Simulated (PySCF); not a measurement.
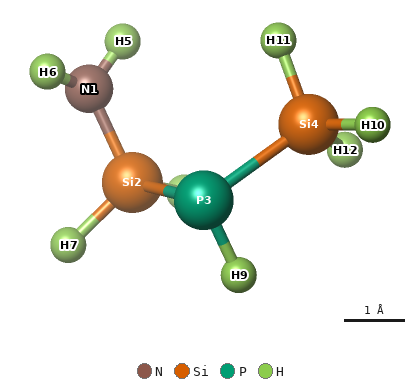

The structure (ball-and-stick view, seen at a tilt; atoms are numbered from 1 in the order of the input). Bond lengths as drawn: H–N 1.01 Å, H–P 1.43 Å, H–Si 1.49 to 1.50 Å, N–Si 1.73 Å and P–Si 2.26 to 2.28 Å.

## What a change does: excited-state calculation on Si2PNH8

System: Si2PNH8.
Method of run A: TDDFT PBE0/6-31G*, vertical, gas phase, core orbitals frozen in the response (PySCF 2.14.0).

The geometry comes from this level: PBE0-D3(BJ)/def2-SVP. Text and figures count atoms from 1; the logs count them from 0 in places.

## The input, run A
```
{"job": {"kind": "uv", "xc": "PBE0", "basis": "6-31G*"}, "charge": 0, "multiplicity": 1}
N      1.988358     0.631896     0.766392
Si     1.213948    -0.701975    -0.008749
P     -0.463637    -0.057173    -1.412273
Si    -1.934403     0.427161     0.228751
H      1.555771     1.055389     1.579369
H      2.480314     1.325877     0.214820
H      2.203851    -1.425508    -0.861913
H      0.706061    -1.602841     1.070974
H     -0.961290    -1.376395    -1.657821
H     -3.243068     0.855788    -0.349970
H     -1.359602     1.571776     1.003671
H     -2.172603    -0.705652     1.177713
```

The first line tells a small driver script what to run in PySCF; the rest is the geometry in Å.

Command:
```bash
OMP_NUM_THREADS=1 python <driver script> task.json out
```

Hardware: 1 CPU thread, shared host.

## Output (run A)
```
coarse grid: 10896 points
cycle   1  E = -979.4421594309  dE = -5.192e-02  |g| = 3.958e-01  |ddm| = 2.938e+00
cycle   2  E = -979.4156703757  dE =  2.649e-02  |g| = 5.220e-01  |ddm| = 1.007e+00
cycle   3  E = -979.4788302372  dE = -6.316e-02  |g| = 4.390e-02  |ddm| = 6.331e-01
cycle   4  E = -979.4792908147  dE = -4.606e-04  |g| = 1.610e-02  |ddm| = 7.988e-02
cycle   5  E = -979.4793895340  dE = -9.872e-05  |g| = 3.114e-03  |ddm| = 3.234e-02
cycle   6  E = -979.4793932805  dE = -3.746e-06  |g| = 3.003e-04  |ddm| = 5.585e-03
final grid: 89752 points
cycle   7  E = -979.4207226743  dE = -7.855e-06  |g| = 5.667e-03  |ddm| = 1.662e-02
cycle   8  E = -979.4207146449  dE =  8.029e-06  |g| = 8.231e-03  |ddm| = 1.486e-02
cycle   9  E = -979.4207307680  dE = -1.612e-05  |g| = 2.749e-04  |ddm| = 8.349e-03
cycle  10  E = -979.4207307930  dE = -2.497e-08  |g| = 9.364e-05  |ddm| = 6.121e-04
cycle  11  E = -979.4207307959  dE = -2.929e-09  |g| = 1.967e-05  |ddm| = 1.669e-04
cycle  12  E = -979.4207307960  dE = -1.442e-10  |g| = 4.690e-06  |ddm| = 3.841e-05
converged SCF energy = -979.4207307960

Static polarisability (au): isotropic 77.228, principal 64.670 75.455 91.560

Singlet excitations
state   eV       nm        f      main configurations
  1   5.9411    208.7   0.00499   H->L 0.53, H->L+1 0.42
  2   6.1404    201.9   0.03115   H->L+1 0.53, H->L 0.44
  3   6.5746    188.6   0.01271   H-1->L+1 0.67, H-1->L 0.23
  4   6.6928    185.3   0.01849   H->L+2 0.69, H-1->L 0.15, H->L+3 0.09
  5   6.8338    181.4   0.02264   H->L+3 0.40, H-1->L+1 0.19, H-1->L 0.13
  6   7.0227    176.5   0.08526   H->L+4 0.39, H-1->L 0.29, H->L+3 0.09
  7   7.1891    172.5   0.22394   H->L+3 0.32, H->L+4 0.29, H-1->L 0.12
  8   7.2320    171.4   0.00674   H-1->L+2 0.89
  9   7.6254    162.6   0.05243   H-1->L+4 0.51, H-1->L+3 0.27
 10   7.7318    160.4   0.07083   H-1->L+3 0.41, H-1->L+4 0.37

Triplet excitations (Tamm-Dancoff, eV): 5.3959 5.5361 5.7974 6.1336
```

The input of run B differs as follows (lines with − go, lines with + come):
```diff
-"basis": "6-31G*"
+"basis": "def2-SVP"
```

How does run B compare with run A?

The total energy of run B is 167.7 kcal/mol higher, which measures the change of settings and not a stability. The HOMO goes from −6.88 to −6.93 eV. The LUMO goes from 0.39 to 0.34 eV. The dipole moment goes from 1.15 to 1.05 D. The strongest computed line goes from 7.19 to 7.38 eV (the strongest in each run, whichever transition that is). The number of SCF iterations is the same. The basis functions go from 84 to 108.

## Output (run B)
```
coarse grid: 10896 points
cycle   1  E = -979.0086046527  dE = -8.186e-02  |g| = 3.892e-01  |ddm| = 3.109e+00
cycle   2  E = -978.9834245109  dE =  2.518e-02  |g| = 5.106e-01  |ddm| = 8.465e-01
cycle   3  E = -979.0429978411  dE = -5.957e-02  |g| = 4.243e-02  |ddm| = 5.151e-01
cycle   4  E = -979.0434303203  dE = -4.325e-04  |g| = 1.523e-02  |ddm| = 7.836e-02
cycle   5  E = -979.0435119704  dE = -8.165e-05  |g| = 3.124e-03  |ddm| = 3.193e-02
cycle   6  E = -979.0435158391  dE = -3.869e-06  |g| = 4.458e-04  |ddm| = 6.066e-03
final grid: 89752 points
cycle   7  E = -979.1534759596  dE = -9.099e-06  |g| = 5.249e-03  |ddm| = 2.074e-02
cycle   8  E = -979.1534693244  dE =  6.635e-06  |g| = 7.533e-03  |ddm| = 1.236e-02
cycle   9  E = -979.1534825551  dE = -1.323e-05  |g| = 2.279e-04  |ddm| = 7.078e-03
cycle  10  E = -979.1534825694  dE = -1.433e-08  |g| = 8.057e-05  |ddm| = 5.096e-04
cycle  11  E = -979.1534825716  dE = -2.201e-09  |g| = 2.015e-05  |ddm| = 1.674e-04
cycle  12  E = -979.1534825718  dE = -1.739e-10  |g| = 3.630e-06  |ddm| = 4.047e-05
converged SCF energy = -979.1534825718

Static polarisability (au): isotropic 80.648, principal 68.574 77.984 95.386

Singlet excitations
state   eV       nm        f      main configurations
  1   5.9188    209.5   0.00307   H->L 0.95
  2   6.3155    196.3   0.01141   H->L+1 0.94
  3   6.5359    189.7   0.00523   H-1->L 0.82, H->L+3 0.11
  4   6.5968    187.9   0.00545   H->L+2 0.91
  5   6.8020    182.3   0.00860   H->L+3 0.82, H-1->L 0.12
  6   7.0222    176.6   0.03782   H-1->L+1 0.52, H-1->L+2 0.18, H->L+4 0.17
  7   7.2304    171.5   0.03491   H-1->L+2 0.67, H-1->L+1 0.14
  8   7.3812    168.0   0.16508   H->L+4 0.48, H-1->L+1 0.19, H-1->L+3 0.14
  9   7.5712    163.8   0.04302   H-1->L+3 0.67, H->L+4 0.12
 10   7.7523    159.9   0.06372   H-1->L+4 0.61, H->L+5 0.20

Triplet excitations (Tamm-Dancoff, eV): 5.4571 5.6556 5.8916 6.1355
```

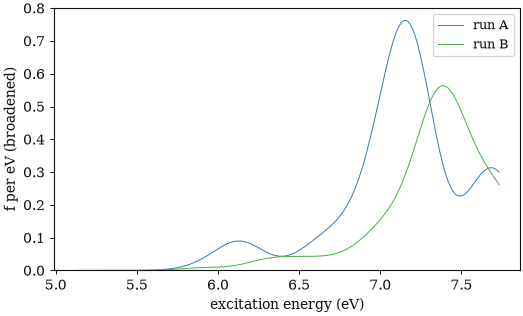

Absorption of the two runs from their computed states, each broadened by a Gaussian of 0.35 eV full width; the range ends where the shorter list of states ends.

## The two runs side by side

| quantity | run A | run B |
| --- | --- | --- |
| outcome | converged | converged |
| total energy (hartree) | −979.420731 | −979.153483 |
| HOMO (eV) | −6.88 | −6.93 |
| LUMO (eV) | 0.39 | 0.34 |
| dipole moment (D) | 1.15 | 1.05 |
| lowest excitation (eV) | 5.94 | 5.92 |
| SCF iterations | 12 | 12 |
| strongest computed line (eV) | 7.19 | 7.38 |
| basis functions | 84 | 108 |
| wall time (shared host) | 12 s | 16 s |

Hardware for the timed runs behind this: one thread of Arm Neoverse N1. The machines were shared with other jobs.
